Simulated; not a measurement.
# P (aligned bilayer): band gap by G0W0 on PBE, part 2 of 2

How far does one-shot GW move the PBE gap of P (aligned bilayer)?

PBE, then G0W0 on it, plane waves, PAW. Known limits of the many-body steps: not at the basis limit; coarse mesh for a sheet.

So far. Step 3 (The PBE band structure): The gap is indirect, with the least direct gap 0.29 eV higher.

## Step 4: The quasiparticle correction

G0W0 replaces the xc potential by the self-energy, built once from these orbitals. Only a window of levels is corrected, while the sums run over the empty bands that the input names. This step takes PAW set soft_1 files.

This step: G0W0 on PBE, plane waves, PAW; PAW set soft_1.

Contents of input.yaml:

```yaml
crystal:
  lattice:
    - [3.27, 0.0, 0.0]
    - [-1.635, 2.8319030704, 0.0]
    - [0.0, 0.0, 36.0]
  atoms:
    - { symbol: P, position: [0.3333333333, 0.6666666667, 0.4456381787] }
    - { symbol: P, position: [0.6666666667, 0.3333333333, 0.4111397923] }
    - { symbol: P, position: [0.6666666667, 0.3333333333, 0.5888602077] }
    - { symbol: P, position: [0.3333333333, 0.6666666667, 0.5543618213] }
  periodic: [true, true, false]
kpoints:
  mp_grid: { grid: [6, 6, 1] }
hamiltonian:
  xc: pbe
  pseudopotentials: { kind: paw, paw: { folder: soft_1 } }
scf:
  occupations: { method: fixed }
  convergence: { dr2_threshold: 1.0e-10 }
gw:
  n_empty_bands: 308
  ecut_chi: 72.0
  qp_bands: [v2, c2]
  qp_kpoints: band_edges
  screening: { model: contour_deformation }
```

Command:

```
$ dft run input.yaml --threads 32 --pin off --max-ram 82944MiB --backend cuda --events-out ev --progress --plain --runs-dir out --devices 1 --max-vram 78GiB
```

Numbers of over 12 decimals in the logs are rounded to 6 here.

The program printed:

```text
GPUs: using 1 of 1 available (devices: 1).
[...]
GPU FFT provider: cuFFT
GPU libraries: cuBLAS 13.8.1, cuFFT 12.4.0, cuSOLVER 12.3.2
[...]
Crystal: 4 atoms, lattice volume = 333.372 Å³
Basis set: ecut = 420 eV, 6625 PW (Γ)
Bands: 14, of which v1, the nominal top of the filled ones, is band 10 counted from 1 (9 counted from 0)
Symmetry: 12 space group operations
[...]
k-points: 7 of 36 (time reversal used)
[...]
GPU buffer pool allocated for 139968 grid points (all kernels)
[...]
SCF iter   1: F=—  HF=-3022.769536 eV  |F-HF|=—  |Δ(HF+E_count)|=         —  Δρ=1.87e-2  dr2=8.79e-1  ethr=3.10e-3  ⟨swp⟩=8.0  Hψ=763  notcnv=0  defer=12
[...]
SCF iter  12: F=-3022.561967 eV  HF=-3022.561967 eV  |F-HF|=4.09e-12  |Δ(HF+E_count)|=  6.68e-11  Δρ=4.69e-8  dr2=7.72e-12  ethr=1.00e-12  ⟨swp⟩=12.3  Hψ=800  notcnv=0
SCF 1 converged in 12 iterations: F = -3022.561967 eV  dr2 = 7.72e-12
[...]
NSCF: frozen V_eff on 7 k-points
the band table was solved once the SCF had ended and its energy, with any forces and stress, was formed, with the checks that follow a solve (954 applications of the Hamiltonian). They found nothing against the state; the energy, forces and stress were not computed again (output.eigenvalues in the input reference)
[...]
G₀W₀ screening: q 1/7
[... further progress lines ...]
SCF converged after 12 iterations
Free energy (F): -3022.561967 eV
[...]
Internal energy: -3022.561967 eV  (E = F + TS)
E sigma→0 (E₀):  -3022.561967 eV
Fermi energy:    -5.861246 eV
[...]
--- Band table (eV; the first three rows and the last of 7) ---
  k-point 0: bands = [... 6 lower, -6.2757, -6.2651, -6.2651, -6.1069, -2.3562, -2.2840, -2.2573, -2.2573]
  k-point 1: bands = [... 6 lower, -7.0690, -7.0572, -6.7749, -5.9160, -3.2746, -3.1871, -1.3067, -1.2526]
  k-point 2: bands = [... 6 lower, -8.0721, -8.0594, -6.6803, -6.2149, -4.3805, -4.0896, -2.2823, -1.8053]
  k-point 6: bands = [... 6 lower, -8.1637, -7.9393, -7.8675, -7.6749, -4.1816, -3.8726, -1.0363, -0.9582]
--- G₀W₀: contour deformation, 6 samples at zero and on the imaginary axis and 1 off it, 36 q-points, 308 empty bands' worth ---
  eigenvalues of the whole cell's RPA ε∞ on this k-mesh (on a slab, of 1 + 4πα/V) = 1.2015, 4.1091, 4.1091; static W/v taken at q = 0 is 0.421631
  gw.qp_kpoints: band_edges: 6 of 7 stored k-points solved, in 1 pass; an edge of the gap read off the rows below is read off those points alone
    valence top: of the k-points left out ik 5 came nearest to being solved in a further pass, in band 9 (counted from 1, as in the quasiparticle table): it holds the edge there only if its correction is more favourable than any solved in that band by at least 1.114 eV; those differ by 0.335 eV
    conduction bottom: of the k-points left out ik 5 came nearest to being solved in a further pass, in band 11 (counted from 1, as in the quasiparticle table): it holds the edge there only if its correction is more favourable than any solved in that band by at least 0.999 eV; those differ by 0.317 eV
    ik  band        ε_KS         Σx   Σc(E_QP)       V_xc       Z   E_QP_lin       E_QP  E_QP is
     0     9     -6.2651   -16.7221     1.3465   -15.1093  0.7459    -6.5327    -6.5315  root
     0    10     -6.1069   -14.4061     1.6666   -12.1959  0.7288    -6.6581    -6.6505  root
     0    11     -2.3562    -9.7557    -4.3305   -14.9182  0.7438    -1.5120    -1.5242  root
     0    12     -2.2840    -9.7512    -4.3872   -14.9950  0.7416    -1.4155    -1.4275  root
     1     9     -6.7749   -14.0777     1.9281   -11.5487  0.7154    -7.3948    -7.3757  root
     1    10     -5.9160   -14.7044     1.5540   -12.6411  0.7314    -6.4311    -6.4253  root
     1    11     -3.2746    -8.7352    -3.8798   -13.3196  0.7417    -2.5596    -2.5701  root
     1    12     -3.1871    -8.6823    -3.9362   -13.3380  0.7399    -2.4578    -2.4677  root
     2     9     -6.6803   -15.3723     1.8351   -13.0311  0.7185    -7.1954    -7.1864  root
     2    10     -6.2149   -15.6593     1.5267   -13.7074  0.7273    -6.6441    -6.6401  root
     2    11     -4.3805    -7.9691    -3.4577   -11.9923  0.7570    -3.8092    -3.8150  root
     2    12     -4.0896    -8.2024    -3.5592   -12.3702  0.7528    -3.4734    -3.4811  root
     3     9     -7.7087   -15.1942     2.0775   -12.6252  0.7078    -8.2119    -8.2001  root
     3    10     -7.3802   -15.3374     1.8833   -13.0020  0.7134    -7.8379    -7.8323  root
     3    11     -4.2227    -7.8935    -3.6876   -12.2012  0.7570    -3.5948    -3.6025  root
     3    12     -4.1072    -7.8931    -3.7446   -12.2768  0.7557    -3.4596    -3.4682  root
     4     9     -6.4983   -14.8699     1.7872   -12.5405  0.7222    -7.0497    -7.0404  root
     4    10     -5.8612   -15.4812     1.5152   -13.5118  0.7309    -6.3197    -6.3154  root
     4    11     -2.8391    -8.1207    -3.7061   -12.4085  0.7477    -2.2483    -2.2575  root
     4    12     -2.4621    -8.2560    -3.8996   -12.7953  0.7393    -1.8069    -1.8225  root
     6     9     -7.8675   -16.2474     2.3274   -13.4620  0.6935    -8.3326    -8.3254  root
     6    10     -7.6749   -16.2795     2.1793   -13.6685  0.7066    -8.1140    -8.1065  root
     6    11     -4.1816    -7.0484    -3.3840   -10.9473  0.7531    -3.6619    -3.6667  root
     6    12     -3.8726    -7.3184    -3.5128   -11.3988  0.7475    -3.2982    -3.3050  root
```

It took 6.6 s on 1 × NVIDIA GB200 (shared by 2 runs) with 32 threads of Arm Neoverse V2, shared host; peak memory 1.6 GiB.

Numbers from this step:

| Item | Value |
| --- | --- |
| bands summed | 318 |
| plane waves in the screening matrix | 445 |
| q-points in the mesh | 36 |
| G0W0 gap on the mesh | 2.500 eV |
| k of the valence top | 0.1667, 0.1667, 0 |
| k of the conduction bottom | 0, 0.3333, 0 |
| starting gap on the mesh | 1.481 eV |
| Z at the valence top | 0.7309 |
| Z at the conduction bottom | 0.7570 |
| least direct G0W0 gap on the computed points | 2.825 eV |

The gap on the mesh goes from 1.48 eV to 2.50 eV, a correction of +1.02 eV. Between the two edge states, bare exchange in place of the xc potential would open the gap by 5.99 eV, and correlation takes back 4.97 eV. The start differs from the 1.44 eV found before because this mesh misses an edge.

Limits: finite bands, cutoff and mesh; coarse mesh for a sheet. v1 is the top filled band, c1 the lowest empty one. Levels before and after the correction, in eV, zero at the valence-band top of each column:

|  | conduction bottom | valence top |
| --- | --- | --- |
| Kohn-Sham | 1.48 | 0.00 |
| G0W0 | 2.50 | 0.00 |

|  | level | occupation | energy (eV) |
| --- | --- | --- | --- |
| Kohn-Sham | (0 0.333 0) v2 | 2 | -0.819 |
| Kohn-Sham | (0 0.333 0) v1 | 2 | -0.354 |
| Kohn-Sham | (0 0.333 0) c1 | 0 | 1.481 |
| Kohn-Sham | (0 0.333 0) c2 | 0 | 1.772 |
| Kohn-Sham | (0.167 0.167 0) v2 | 2 | -0.637 |
| Kohn-Sham | (0.167 0.167 0) v1 | 2 | 0.000 |
| Kohn-Sham | (0.167 0.167 0) c1 | 0 | 3.022 |
| Kohn-Sham | (0.167 0.167 0) c2 | 0 | 3.399 |
| G0W0 | (0 0.333 0) v2 | 2 | -0.871 |
| G0W0 | (0 0.333 0) v1 | 2 | -0.325 |
| G0W0 | (0 0.333 0) c1 | 0 | 2.500 |
| G0W0 | (0 0.333 0) c2 | 0 | 2.834 |
| G0W0 | (0.167 0.167 0) v2 | 2 | -0.725 |
| G0W0 | (0.167 0.167 0) v1 | 2 | 0.000 |
| G0W0 | (0.167 0.167 0) c1 | 0 | 4.058 |
| G0W0 | (0.167 0.167 0) c2 | 0 | 4.493 |

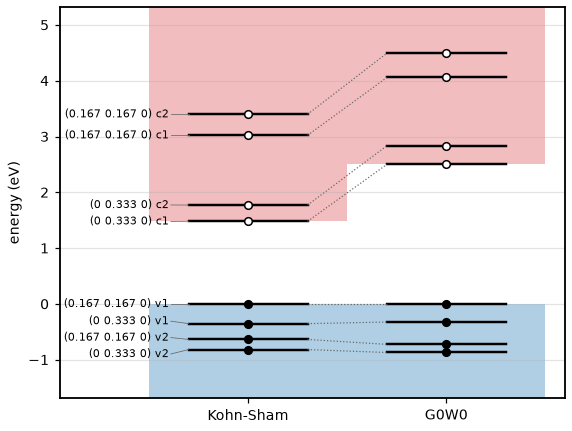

Levels before and after the correction. Shaded: valence and conduction bands. Filled marks are occupied levels, open marks empty ones.

How the two edges are built up, in eV (the quasiparticle level is the starting level plus Σx plus Σc less Vxc):

| run | edge | start | Σx | Σc | Vxc | Z | QP |
| --- | --- | --- | --- | --- | --- | --- | --- |
| G0W0 | valence top | -5.86 | -15.48 | 1.52 | -13.51 | 0.73 | -6.32 |
| G0W0 | conduction bottom | -4.38 | -7.97 | -3.46 | -11.99 | 0.76 | -3.81 |

The mesh misses an edge: the PBE gap is 1.48 eV on it and 1.44 eV over path and its own mesh together. Taking the shift of +1.02 eV as rigid gives 2.46 eV for the zone.

## Step 5: Results

| Property | Result |
| --- | --- |
| PBE gap | 1.44 eV, indirect |
| G0W0 gap on the mesh | 2.50 eV, from k = (0.167, 0.167, 0.000) to k = (0.000, 0.333, 0.000) |
| G0W0 gap over the zone (rigid shift) | 2.46 eV |
| GW settings | 6×6×1 mesh, 308 empty bands, screening to 72 eV, PAW set soft_1 files |
| known limits | not at the basis limit; coarse mesh for a sheet |

G0W0 changes the gap by +1.02 eV, from 1.48 eV to 2.50 eV on the mesh: the valence edge shifts by −0.45 eV and the conduction edge by +0.57 eV on the run's own scale; in a sheet such absolute shifts are far from their band limit. Z is 0.73 and 0.76 at the edges, as usual for well-defined quasiparticles. The GW step took 6.6 s, about 3.5 times the 1.9 s of the PBE step. Bands and cutoff are finite, so the gap is not at the basis limit. The miss can reach some tenths of an eV and take either sign; the mesh is an error of its own. The mesh in the plane is coarse for a sheet; gap and any exciton binding can still move on denser ones.

[Paths, hosts, dates, memory and timing lines, banners, echoed tables and standing remarks are left out of the program output.]

[Logs are printed without paths, hosts, clocks, repeated set-up lines and the standing remarks that a program may print on its own settings, such as how far it seeks lower states.]

[Runs of the session that timed out or met a known fault of the program may be left out.]

[Cells called generated may have been cut or substituted from an entry of the Crystallography Open Database or the Materials Project.]

[Hosts, paths, dates, database ids (printed as entryN), source tags and the programs' standing remarks are cut or masked in the printed files.]
